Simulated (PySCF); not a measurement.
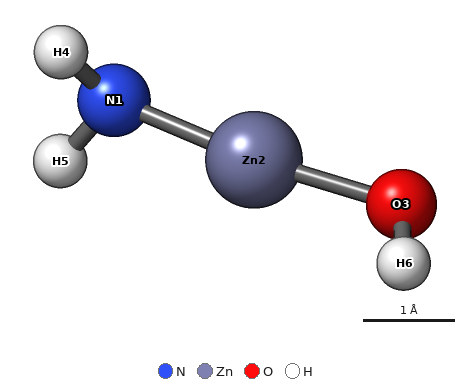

Fig. 1: The structure (ball-and-stick view, seen at a tilt; atoms are numbered from 1 in the order of the input). Sticks mark near contacts.

## ZnNH₃O: single-point calculation

System: ZnNH₃O, SMILES [NH2][Zn][OH].
Method: HF/ANO-RCC-VDZP, RHF, sfX2C (PySCF 2.14.0).

The geometry comes from this level: PBE0-D4/def2-TZVP.

### Input (job.py)
```python
from pyscf import gto, scf

mol = gto.M(
    atom='start.xyz',
    spin=0,
    verbose=3,
    max_memory=1860,
    basis='ano-rcc-vdzp',
)

hf = scf.RHF(mol)
hf = hf.x2c()
hf.conv_tol = 1e-10
hf.kernel()
if not hf.converged:
    hf = hf.newton().run(hf.mo_coeff, hf.mo_occ)

etot = hf.e_tot
print('E = %.10f Eh' % etot)
```

### File start.xyz
```
6
H3NOZn
N     -1.026300     0.100300    -1.006000
Zn     0.320200    -0.226600     0.158100
O      1.674700    -0.755000     1.169800
H     -0.917100     0.915100    -1.594000
H     -1.957200     0.126500    -0.612900
H      1.905600    -0.160300     1.884900
```

Machine: 1 thread of Intel Xeon @ 2.50GHz (Skylake/Cascade Lake), 16 GiB of memory available, shared host.

Run as:
```bash
OMP_NUM_THREADS=1 python job.py
```

### Log
```
converged SCF energy = -1925.47221910379
E = -1925.4722191038 Eh
```

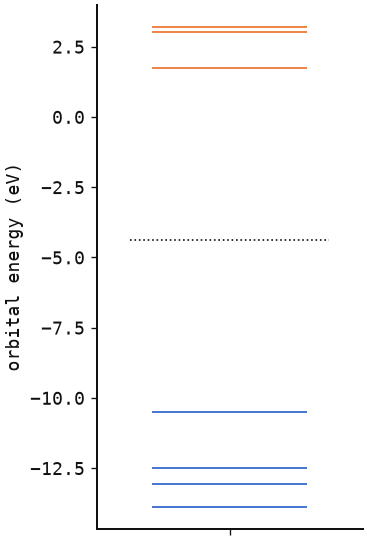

Fig. 2: Orbital energies near the frontier; the dotted line parts filled from empty levels, and levels within 0.02 eV of each other stand side by side. Highest filled −10.52 eV, lowest empty 1.75 eV, 12.27 eV apart.

### Summary

| quantity | value |
| --- | --- |
| outcome | converged |
| total energy | −1925.472219 hartree |
| basis functions | 77 |
| HOMO | −10.52 eV |
| LUMO | 1.75 eV |
| dipole moment | 2.99 D |
| wall time | 28 s |
| peak memory | 0.2 GiB |
